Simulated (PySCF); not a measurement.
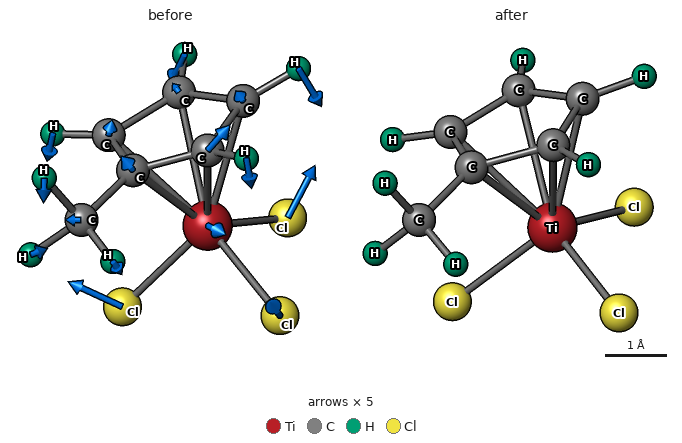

The structure of C6H7Cl3Ti before (left) and after (right) a relaxation, at one scale. The blue arrows give the displacements, 5 times their true length.

Style: ball-and-stick. Shown from a free direction.

The start comes from GFN2-xTB. Its atoms were then displaced at random by about 0.03 Å.

Theory: PBE0-D3(BJ)/def2-SVP geometry optimisation, gas phase in PySCF 2.14.0, density-fitted response routines. 

> Describe what moved and what it gained.

After 12 geometry steps the energy has fallen by 36.6 kcal/mol. The atom that moves furthest after the best rigid fit is a Cl atom (0.20 Å). By element the largest moves are Cl 0.20 Å, H 0.17 Å, C 0.12 Å, Ti 0.10 Å. Near-neighbour distances that change, for instance: Cl–Ti 2.088 → 2.209 Å, C–C 1.302 → 1.421 Å, Cl–Ti 2.101 → 2.200 Å, C–Ti 2.249 → 2.336 Å. Bond angles that change, for instance: Ti–C–H 132.1° → 117.9°, Ti–C–H 129.2° → 118.4°, C–C–H 116.7° → 125.9°. The run took 4.7 min on 2 threads of Intel(R) Xeon(R) Platinum 8259CL CPU @ 2.50GHz, on a shared host.
